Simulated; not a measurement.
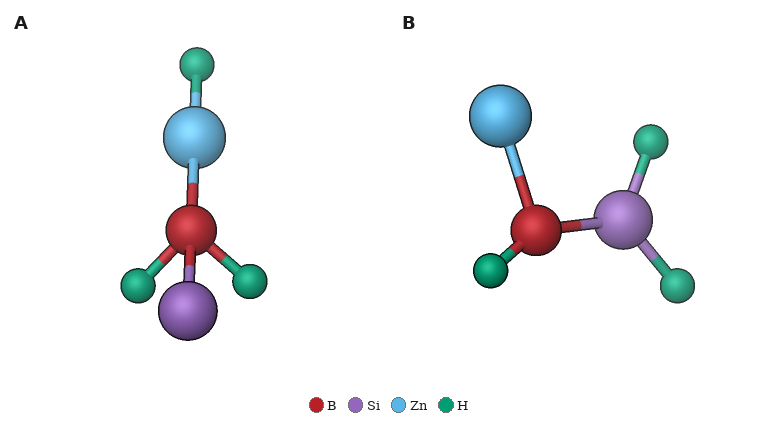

2 stationary structures of one formula. Geometries: PBE-D4/def2-SVP. Electronic energies: PBE-D4/def2-SVP, without zero-point energy. No frequency run is at hand to confirm each as a minimum.

**Rank them by energy, lowest first.**

A is lowest; B lies 6.0 kJ/mol above it.

Cost: of two timed runs behind this (inputs of 6 atoms), the shorter needed 19 s of wall time and the longer 53 s, on 2 threads of Arm Neoverse V1. The hosts were shared with other jobs. The program was a development build.
